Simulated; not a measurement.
## Electronic structure of C₃H₇GaO₂ (SMILES [CH3][Ga]([OH])[CH2]C=O) in real space

```yaml
atoms:
  - { symbol: C, position_ang: [1.0421, 1.1229, -1.2228] }
  - { symbol: C, position_ang: [-0.5745, -1.4942, 0.5904] }
  - { symbol: C, position_ang: [-1.5320, -0.5361, 1.2086] }
  - { symbol: Ga, position_ang: [0.9127, -0.1603, 0.2583] }
  - { symbol: O, position_ang: [2.3538, -0.2281, 1.3382] }
  - { symbol: O, position_ang: [-1.1475, 0.5670, 1.5666] }
  - { symbol: H, position_ang: [1.6551, 0.6974, -2.0337] }
  - { symbol: H, position_ang: [0.0535, 1.3801, -1.6311] }
  - { symbol: H, position_ang: [1.5347, 2.0408, -0.8688] }
  - { symbol: H, position_ang: [2.3068, -0.8617, 2.0640] }
  - { symbol: H, position_ang: [-1.0208, -2.0573, -0.2451] }
  - { symbol: H, position_ang: [-0.2764, -2.2369, 1.3537] }
  - { symbol: H, position_ang: [-2.6074, -0.8100, 1.3421] }
```

Geometry: B3LYP-D3(BJ)/def2-SVP.

Method: isolated molecule in a Gaussian basis; Kohn-Sham density functional theory, functional PBE0.

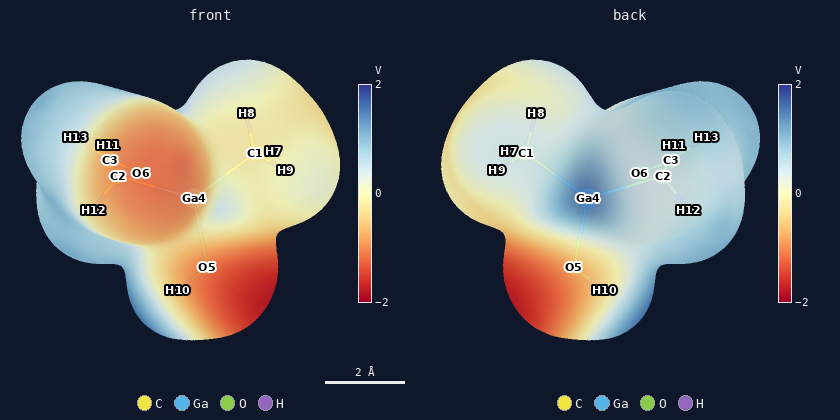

Figure 1. The electrostatic potential painted on the density surface at 0.001 e/bohr³, seen from the front and from behind; the colour scale runs from red (negative) to blue (positive).

Describe the electrostatic potential map.

The most negative region (about −1.7 V) lies over O5, the most positive (about +1.5 V) over Ga4 and H10. O5 is a likely acceptor of a hydrogen bond.

What dipole moment does the calculation give?

Its dipole moment is 3.80 D.

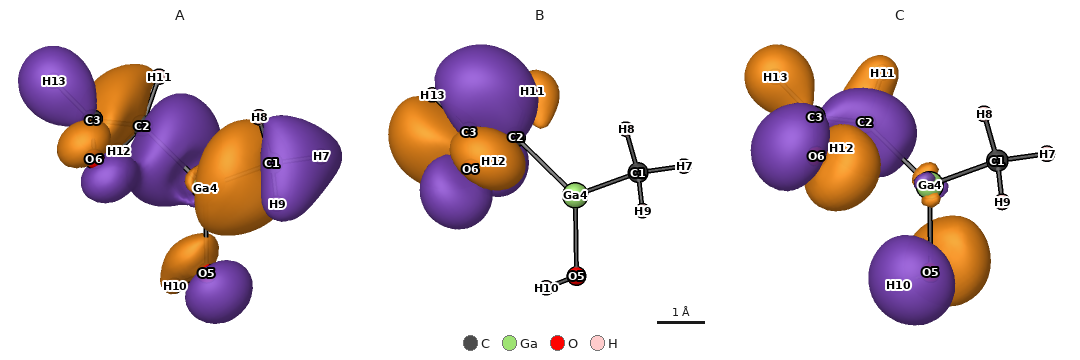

Figure 2. Three frontier orbitals at ±0.1 Å⁻³ᐟ² (orange and purple are the two phases), in no order.

Which picture is the HOMO−1, the HOMO and the LUMO?

C is the HOMO−1 (−8.29 eV). It lies mainly on O6 (about 35 %), O5 (about 30 %), C2 (about 10 %) and C3 (about 5 %). A is the HOMO (−7.78 eV). By Hirshfeld shares it lies mainly on C2 (about 25 %), C1 (about 20 %), Ga4 (about 15 %), O5 (about 10 %) and C3 (about 5 %). B is the LUMO (−1.43 eV). It lies mainly on C3 (about 45 %), O6 (about 30 %), C2 (about 10 %) and H13 (about 5 %); π-antibonding (π*) across C3–O6.

What is the HOMO–LUMO gap?

6.35 eV between the orbital energies.

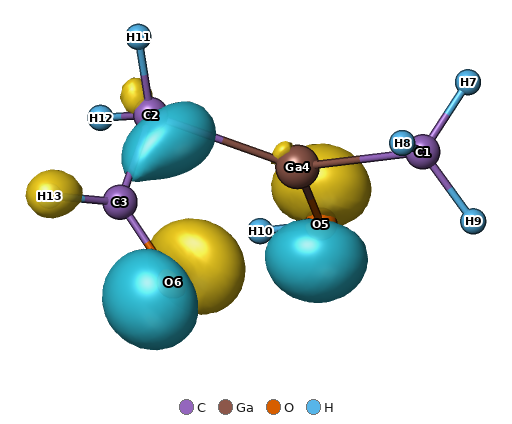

Figure 3. The HOMO−1 at ±0.2 Å⁻³ᐟ² (yellow and cyan are the two phases), seen from one side.

Where does this orbital lie, and at what energy?

By Hirshfeld shares it lies mainly on O6 (about 35 %), O5 (about 30 %), C2 (about 10 %) and C3 (about 5 %). Its energy is −8.29 eV.

Run time: the run behind this (13 atoms in its input) took 20 s on 2 threads of Intel Xeon at 2.5 GHz (Skylake/Cascade Lake). Command: `dft run input.yaml --threads 2 --pin off --max-ram 5220MiB --events-out events.jsonl --progress --plain --runs-dir runs`. The host was shared with other jobs. The program was a development build.
